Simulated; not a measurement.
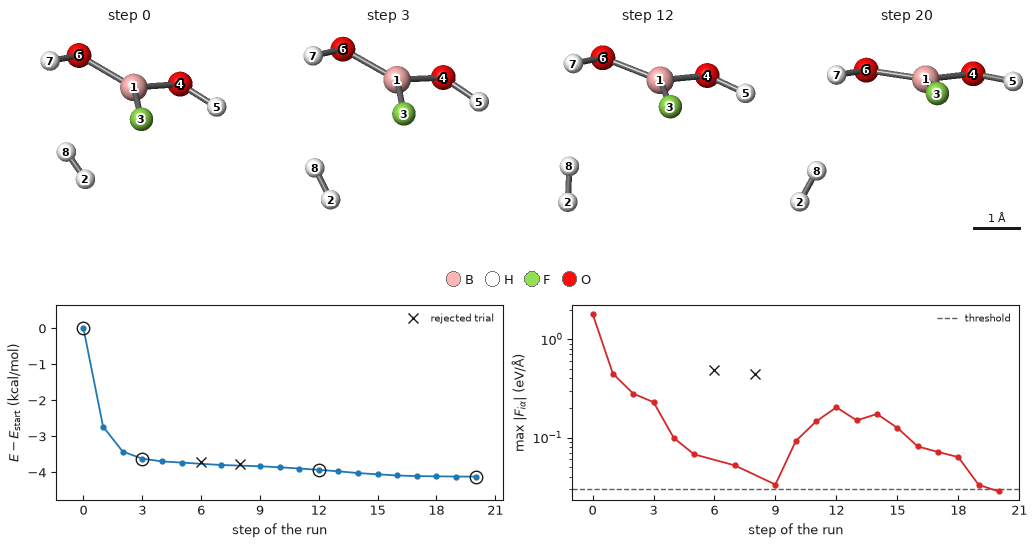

Frames of a relaxation of BH4O2F, marked on the history of the run. Style: ball-and-stick. Shown at a tilt.

The run was meant to prepare an end point of a later path (reaction) calculation, from a guessed geometry; whether the relaxed structure still is that end point isn't judged here.

These are results of RKS PBE0/def2-SVP, not measurements.

Input
```yaml
crystal:
  periodic: [false, false, false]
  atoms:
    - { symbol: B, position_ang: [-0.144582, 0.523574, -0.148576] }
    - { symbol: H, position_ang: [-0.059265, -0.389025, 2.06721] }
    - { symbol: F, position_ang: [0.967781, -0.175238, -0.416296] }
    - { symbol: O, position_ang: [-1.359607, 0.031936, -0.460965] }
    - { symbol: H, position_ang: [-1.308569, -0.838938, -0.864391] }
    - { symbol: O, position_ang: [-0.052665, 1.782337, 0.403939] }
    - { symbol: H, position_ang: [0.864322, 2.023397, 0.564547] }
    - { symbol: H, position_ang: [-0.123616, 0.325858, 2.076032] }
basis:
  gaussian: { orbitals: def2-SVP }
hamiltonian:
  xc: pbe0
relax:
  f_tol: 0.03
  max_steps: 50
output:
  orbitals: {}
```

Run as
```bash
dft run input.yaml --threads 1 --pin off --max-ram 2048MiB --backend cpu --events-out ev --progress --plain --runs-dir out
```

### What happens along the run?

The energy falls by 4.12 kcal/mol in 18 accepted moves (20 points after the start). The largest force component goes from 1.8 to 0.028 eV/Å. The line search rejected the trial steps at points 6, 8 of the run, counted from 0. The atom that moves furthest after the best rigid fit is H2 (1.49 Å). Largest moves by element: H 1.49 Å, F 0.73 Å, O 0.44 Å, B 0.39 Å. Among the contacts that change: H2–H8 0.718 → 0.762 Å, B1–O6 1.378 → 1.352 Å. Cost: 52 s on 1 thread of Arm Neoverse V1 (shared host), peak memory 0.16 GiB. From step 0 to 3: H2 moves most (0.56 Å), energy −3.62 kcal/mol. From step 3 to 12: H2 moves most (0.46 Å), energy −0.31 kcal/mol. From step 12 to 20: H2 moves most (0.56 Å), energy −0.19 kcal/mol.

| step | E − E(0), kcal/mol | largest force component, eV/Å | note |
| --- | --- | --- | --- |
| 0 | 0.00 | 1.8209 |  |
| 1 | -2.73 | 0.4471 |  |
| 2 | -3.42 | 0.2799 |  |
| 3 | -3.62 | 0.2291 |  |
| 4 | -3.69 | 0.0990 |  |
| 5 | -3.73 | 0.0675 |  |
| 6 | -3.71 | 0.4864 | rejected |
| 7 | -3.79 | 0.0521 |  |
| 8 | -3.76 | 0.4451 | rejected |
| 9 | -3.83 | 0.0332 |  |
| 10 | -3.86 | 0.0919 |  |
| 11 | -3.89 | 0.1457 |  |
| 12 | -3.93 | 0.2029 |  |
| 13 | -3.97 | 0.1495 |  |
| 14 | -4.02 | 0.1735 |  |
| 15 | -4.05 | 0.1255 |  |
| 16 | -4.08 | 0.0813 |  |
| 17 | -4.10 | 0.0713 |  |
| 18 | -4.11 | 0.0633 |  |
| 19 | -4.11 | 0.0330 |  |
| 20 | -4.12 | 0.0283 |  |

Limits of the set-up: the start holds two separate molecules, 2.2 Å apart at their closest, whose relative position is a soft coordinate and is computed without a dispersion correction.
